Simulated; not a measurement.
A series of calculations on CH2OTe

**1. Relaxation**

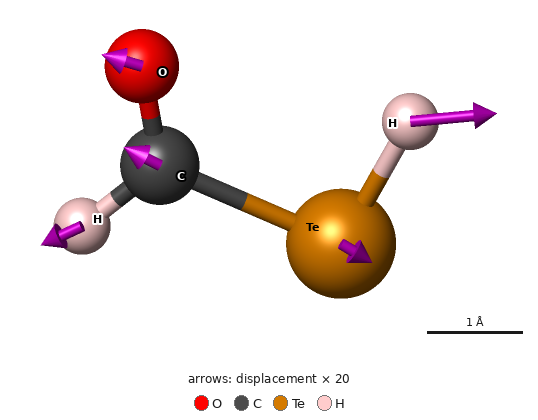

This is a relaxation of CH2OTe. The starting structure is drawn; purple arrows show the displacements, 20 times their true length. The two geometries are superimposed by the best rigid fit.

Style: ball-and-stick. Shown at a tilt.

The run was meant to prepare an end point of a later path (hydrogen shift) calculation, from a guessed geometry; whether the relaxed structure still is that end point isn't judged here.

Theory: RKS PBE0/def2-SVPD. Settings: no spin polarisation; force threshold 0.02 eV/Å; at most 50 steps.

Which element moves most?

Hydrogen: up to 0.046 Å, against 0.023 Å for oxygen.

What happened in the run?

An H atom moves most after the best rigid fit: 0.046 Å. Largest moves by element: H 0.046 Å, O 0.023 Å, C 0.022 Å, Te 0.020 Å. Near-neighbour distances that change, for instance: C–Te 2.119 → 2.161 Å, H–Te 1.635 → 1.662 Å, C–H 1.098 → 1.115 Å. The energy falls by 0.022 eV in 3 accepted moves (4 points after the start). The largest force component goes from 0.55 to 0.019 eV/Å. The line search rejected the trial step at point 2 of the run, counted from 0.

**2. Relaxation**

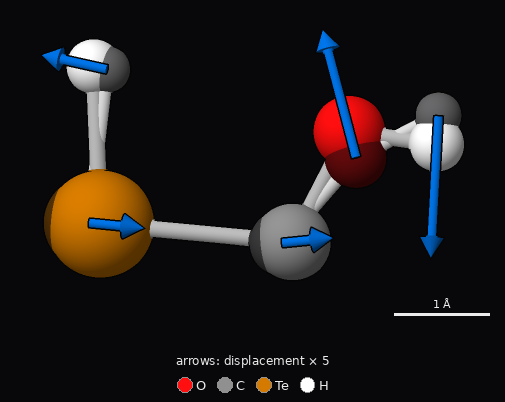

A relaxation of CH$_{2}$OTe. The starting structure is drawn faded, the final one solid; blue arrows show the displacements, magnified 5 times. The two geometries are superimposed by the best rigid fit.

A ball-and-stick model, seen at a tilt.

The run was meant to prepare an end point of a later path (hydrogen shift) calculation, from a guessed geometry; whether the relaxed structure still is that end point isn't judged here.

Level of theory: RKS PBE0/def2-SVPD.

Input file:
```yaml
crystal:
  periodic: [false, false, false]
  atoms:
    - { symbol: O, position_ang: [-1.40183, 0.43333, 0.10056] }
    - { symbol: C, position_ang: [-0.55917, -0.41217, 0.13691] }
    - { symbol: Te, position_ang: [1.50976, -0.07459, -0.17423] }
    - { symbol: H, position_ang: [-2.31134, 0.8214, 0.14854] }
    - { symbol: H, position_ang: [1.23687, 1.52067, -0.4036] }
basis:
  gaussian: { orbitals: def2-SVPD }
hamiltonian:
  xc: pbe0
relax:
  f_tol: 0.02
  max_steps: 50
```

Command:
```bash
dft run input.yaml --threads 2 --pin off --max-ram 3072MiB --backend cpu --events-out ev --progress --plain --runs-dir out
```

What happened in the run?

Answer. The energy falls by 1.541 eV in 9 geometry steps. The largest force component goes from 7.4 to 0.0015 eV/Å. The atom that moves furthest after the best rigid fit is H4 (0.31 Å). By element the largest moves are H 0.31 Å, O 0.29 Å, Te 0.12 Å, C 0.12 Å. Among the contacts that change: O1–C2 1.194 → 1.305 Å, Te3–H5 1.635 → 1.677 Å, O1–H4 0.990 → 0.969 Å, C2–Te3 2.119 → 2.108 Å. Bond angles that change, for instance: C2–O1–H4 157.6° → 108.4°, O1–C2–Te3 124.9° → 111.1°, C2–Te3–H5 90.7° → 99.6°.

**3. Path**

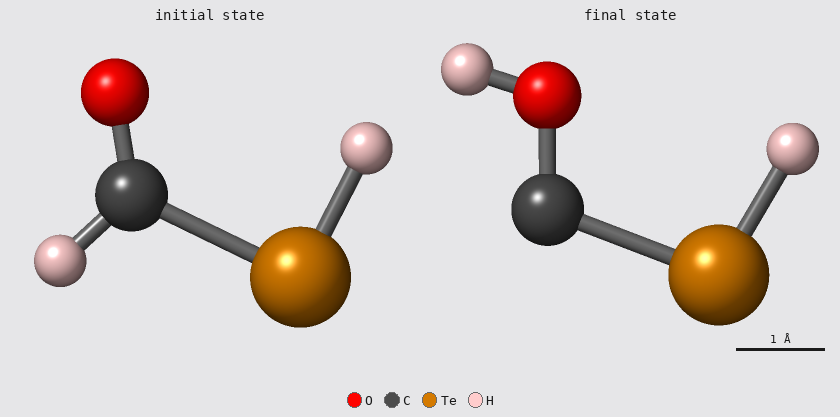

The two relaxed end points of a path for CH2OTe. Style: ball-and-stick. Shown face on.

The calculation used an electronic-structure code, RKS PBE0/def2-SVPD.

Settings: 7 movable images; climbing image; force threshold 0.05 eV/Å; iteration limit 60.

Start:
```xyz
5

O    -1.4231    0.4269    0.1044
C    -0.5808   -0.4143    0.1400
Te    1.5295   -0.0735   -0.1754
H    -0.7960   -1.4896    0.3441
H     1.2705    1.5505   -0.4131
```

End:
```xyz
5

O    -1.0421   -0.1823    0.1580
C     0.0160   -0.9470    0.1552
Te    1.7597    0.1690   -0.2436
H    -1.8165   -0.7337    0.3443
H     1.0830    1.6940   -0.4138
```

Question: Predict the minimum-energy path and its barrier.

Answer: The highest point, image 5, lies 3.47 eV above the start and 1.38 eV above the end; the end is at +2.09 eV relative to the start. A hydrogen atom shifts from one atom to another. Breaking: C2–H4 (1.12 → 1.26 at the top → 1.85 Å). Forming: O1–H4 (2.03 → 1.18 at the top → 0.97 Å). The band is converged. At the top, the vibrational analysis gives one imaginary mode (2002i cm⁻¹), as a transition state must have.

Energies of the converged images:

```csv
image,path (Å),E (eV)
0,0.00,0.000
1,0.23,0.096
2,0.45,0.519
3,0.68,1.427
4,0.90,2.733
5,1.13,3.470
6,1.40,2.818
7,1.66,2.226
8,1.93,2.094
```

The geometry at the top of the path:

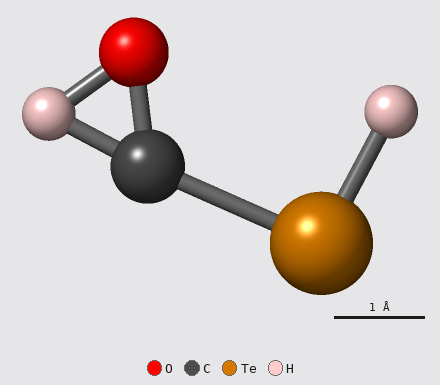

Wall times: PBE0/def2-SVPD relaxation (2 runs, 5 atoms), 11 to 18 s each; PBE0/def2-SVPD vibrational analysis, 36 s; PBE0/def2-SVPD path search (5 atoms), 1.8 min. They ran on 2 threads of Intel Xeon Platinum 8488C (Sapphire Rapids). This isn't a like-for-like benchmark. The hosts were shared, and the program was a development build.
